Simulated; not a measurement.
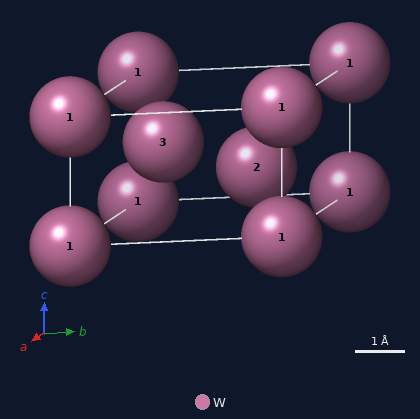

The input geometry (spheres-only view of the cell of the calculation, seen slightly off an axis; atoms are numbered from 1 in the order of the input).

# Single-point calculation, with input and output: W

W (Im-3m, 3 atoms in the cell), computed with DFT, LDA, PAW with the program's default frozen-core files, scalar-relativistic, no spin polarisation.

It belongs to a series of runs on one base structure; here: bulk in the slab's orientation, PAW files. Figures and captions count atoms from 1; the log counts them from 0 in places.

## Input file
```yaml
crystal:
  lattice:
    - [0.0, 3.1348743764, -3.1348743764]
    - [-3.1348743764, 0.0, 3.1348743764]
    - [1.5674371882, 1.5674371882, 1.5674371882]
  atoms:
    - { symbol: W, position: [0.0, 0.0, 0.0] }
    - { symbol: W, position: [0.333333333, 0.666666667, 0.333333333] }
    - { symbol: W, position: [0.666666667, 0.333333333, 0.666666667] }
kpoints:
  mp_grid: { grid: [11, 11, 15] }
scf:
  occupations: { method: fermi_dirac, width: 0.1 }
hamiltonian:
  xc: lda
  pseudopotentials: { kind: paw }
output:
  forces: true
  stress: true
  eigenvalues: true
```

Launched with:
```bash
dft run input.yaml --threads 2 --pin off --max-ram 4096MiB --backend cpu --events-out ev --progress --plain --runs-dir out
```

## Output
```
Engine: dft, x86_64-unknown-linux-gnu
Pseudopotentials: kind: paw
Pseudopotential: W, paw, valence charge 14, recommended cutoff 420 eV (normal), W.paw
Functional definition: SPW92
  exchange = slater_x
  correlation = pw_c
Crystal: 3 atoms, lattice volume = 46.212 Å³
Basis set: ecut = 420 eV, 939 PW (Γ)
Bands: 26, of which v1, the nominal top of the filled ones, is band 21 counted from 1 (20 counted from 0)
Symmetry: 36 space group operations
Space group: Im-3m (ITA 229), of the structure as read, at distance tolerance 3.6e-5 Å
k-points: 198 of 1815
Non-local potential: W, projectors of the file, l = 0: 3, l = 1: 2, l = 2: 2, l = 3: 1
PAW form: soft (Blöchl's): semilocal exchange-correlation on the pseudo side does not see the compensation charge
PAW frozen core: W, regenerated for the run's functional, and the local potential with it (the file was generated under x = pbe(κ = 0.804, μ = 0.2195149727645171), c = pbe(β = 0.06672455060314922))
PAW one-centre angular grid: W, 590 points (default); XC on 64 Gauss nodes
Initial density: superposition of atomic densities (neutral atoms: chi_scale 0, normalization atom), corrected by the library's trained network
Initial wavefunctions: pseudopotential atomic-orbital guess
Functional: x = slater, c = lda
SCF iter   1: F=—  HF=-30389.564057 eV  |F-HF|=—  |Δ(HF+E_count)|=         —  Δρ=5.11e-3  dr2=8.49e-3  ethr=1.77e-3  ⟨swp⟩=5.0  Hψ=21646  notcnv=0
preconditioner: auto → none  [metal: Δε(μ)=0.030 eV  Ē_g=5.525 eV  σ=0.100 eV  W_gap=0.07  n_scr=8 (ndim 8)  ℏωp=23.2 eV  f_vac=0.000  D(μ)=1.38/eV (n_scr^D=8)  sad-step TF]
SCF iter   2: F=—  HF=-30389.562423 eV  |F-HF|=—  |Δ(HF+E_count)|=   1.63e-3  Δρ=3.08e-3  dr2=3.06e-3  ethr=2.02e-5  ⟨swp⟩=1.1  Hψ=6761  notcnv=0
SCF iter   3: F=—  HF=-30389.561612 eV  |F-HF|=—  |Δ(HF+E_count)|=   8.11e-4  Δρ=1.43e-4  dr2=3.80e-6  ethr=7.28e-6  ⟨swp⟩=2.9  Hψ=8906  notcnv=0
SCF iter   4: F=—  HF=-30389.561606 eV  |F-HF|=—  |Δ(HF+E_count)|=   6.38e-6  Δρ=1.38e-5  dr2=2.69e-8  ethr=9.04e-9  ⟨swp⟩=2.1  Hψ=8977  notcnv=0
iter 5 did not close the SCF: its close was put off for the readings that it lacked (scf_convergence_deferred on its scf_iter line)
SCF iter   5: F=-30389.561606 eV  HF=-30389.561606 eV  |F-HF|=5.24e-10  |Δ(HF+E_count)|=   1.44e-8  Δρ=2.53e-6  dr2=2.20e-9  ethr=6.40e-11  ⟨swp⟩=2.2  Hψ=8869  notcnv=0
SCF iter   6: F=-30389.561606 eV  HF=-30389.561606 eV  |F-HF|=1.46e-11  |Δ(HF+E_count)|=  1.16e-10  Δρ=3.42e-7  dr2=2.88e-11  ethr=5.24e-12  ⟨swp⟩=1.0  Hψ=15171  notcnv=0
the search or the solves at the SCF's close seem to have found levels that the self-consistency loop had missed (the run counts 1). By its estimate they hold under 1e-12 electrons; where the run keeps them, the occupations were computed again with them
SCF 1 converged in 6 iterations: F = -30389.561606 eV  dr2 = 2.88e-11
  greatest PAW one-centre occupation: 1.000 electrons in one spin orbital (limit 2), on the W atom at site 2 (counted from 0), in its partial waves of l = 0
```

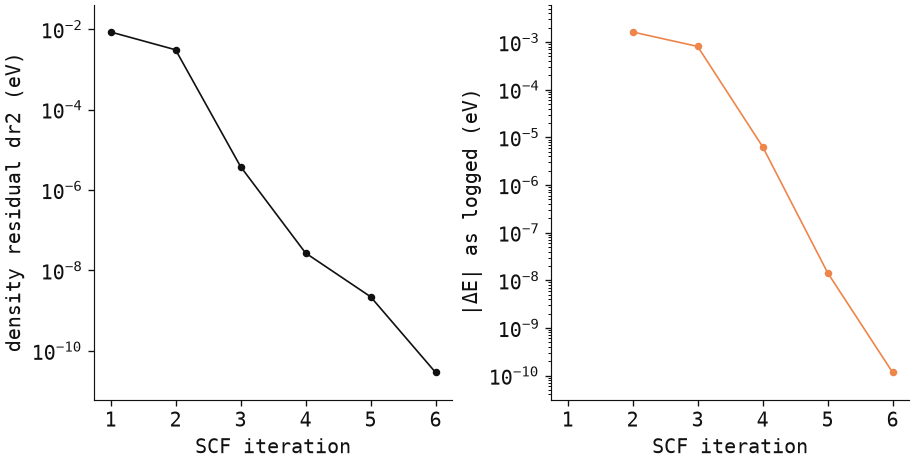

Convergence of the self-consistent field: density residual dr2 and size of the energy change against the SCF iteration. The residual falls at every step.

```
SCF converged after 6 iterations
Free energy (F): -30389.561606 eV
Harris-Foulkes:  -30389.561606 eV  (|F-HF|=1.46e-11)
Internal energy: -30389.515189 eV  (E = F + TS)
E sigma→0 (E₀):  -30389.538397 eV
Entropy (-TS):   -0.046417 eV (-15.472 meV/atom)
Fermi energy:    23.018136 eV
--- Per-component energies (eV) ---
  E_band       = -228.237548
  E_kinetic    = 1356.249082
  E_local      = -1756.291072  (includes V_loc(G=0)·N_el)
  E_nonlocal   = 19.148705
  E_hartree    = 631.338071
  E_xc         = -796.989583
  E_vxc        = -719.198034  (∫ρ·V_xc dr)
  E_paw        = -24929.211408  (= ΣΔE_a)
  E_vpaw       = -390.822143  (= ΣTr[D̂ρ^β])
  E_aug_tail   = -0.000209  (compensation charges beyond the density's cutoff)
  E_ewald      = -4914.608232
  E_core_change = 0.849459  (= ΣΔE_core)
  E_smearing   = -0.046417  (= −TS)
  E_closure    = 0.000000  (closes the sum)
  Σ components = -30389.561606   (vs F -30389.561606, Δ=0.00e0)
--- Forces (eV/Å), atoms counted from 1 ---
  atom   1  W      0.00000000     0.00000000     0.00000000
  atom   2  W      0.00000000     0.00000000     0.00000000
  atom   3  W      0.00000000    -0.00000000     0.00000000
  max |Σ_I F_I| component: 1.42e-24 eV/Å
--- Stress (GPa, compression-positive) ---
        0.049283       0.216397       0.216397
        0.216397       0.049283       0.216397
        0.216397       0.216397       0.049283
  P = ⅓ Tr σ = 0.0493 GPa (0.493 kbar)
--- Band table (eV; the first three rows and the last of 198) ---
  k-point 0: bands = ["-51.0618", "-50.8881", "-50.8881", "-15.5902", "-15.5902", "-15.5902", "-15.5902", "-14.7780", "-14.7780", "-14.5971", "-14.5971", "-14.5952", "13.2585", "18.5030", "18.5030", "20.2913", "20.2913", "20.2913", "20.2913", "21.6900", "21.6900", "21.6926", "25.2519", "25.2519", "25.8789", "25.8789"]
  k-point 1: bands = ["-51.0574", "-50.8944", "-50.8776", "-15.6202", "-15.6202", "-15.5415", "-15.5415", "-14.8443", "-14.7949", "-14.6445", "-14.6020", "-14.6020", "13.4081", "18.5625", "18.8663", "19.9162", "19.9162", "20.4357", "20.4357", "21.6219", "21.6219", "21.8636", "25.1797", "25.1797", "25.8327", "25.8327"]
  k-point 2: bands = ["-51.0447", "-50.8969", "-50.8633", "-15.6332", "-15.6332", "-15.4744", "-15.4744", "-14.9827", "-14.8890", "-14.7825", "-14.6171", "-14.6171", "13.8401", "18.9711", "19.3551", "19.3551", "19.6718", "20.3784", "20.3784", "21.4097", "21.4097", "22.3778", "25.0366", "25.0366", "25.9664", "25.9664"]
  k-point 197: bands = ["-50.8888", "-50.8765", "-50.8748", "-15.9408", "-15.8883", "-15.8816", "-15.2406", "-15.2122", "-15.1535", "-14.9086", "-14.8940", "-14.7854", "17.3066", "17.7217", "17.7603", "20.2038", "20.4325", "20.4920", "20.7585", "20.9276", "21.4293", "23.2178", "23.3511", "23.7313", "28.3972", "28.4444"]
```

## Summary

| quantity | value |
| --- | --- |
| outcome | converged |
| space group (tolerance 0.01 Å) | Im-3m (229) |
| electrons treated | 42 |
| free energy | −30389.5616 eV |
| Fermi energy | 23.018 eV |
| pressure | 0.05 GPa |
| largest force (length of the vector) | under 0.001 eV/Å |
| hardware | 2 threads of Intel Xeon (Granite Rapids), 64 GiB of memory available, shared host |
| wall time | 3.3 s (CPU time 6.3 s) |
| peak memory | 0.47 GiB |

Spin–orbit coupling is left out, which matters for W.
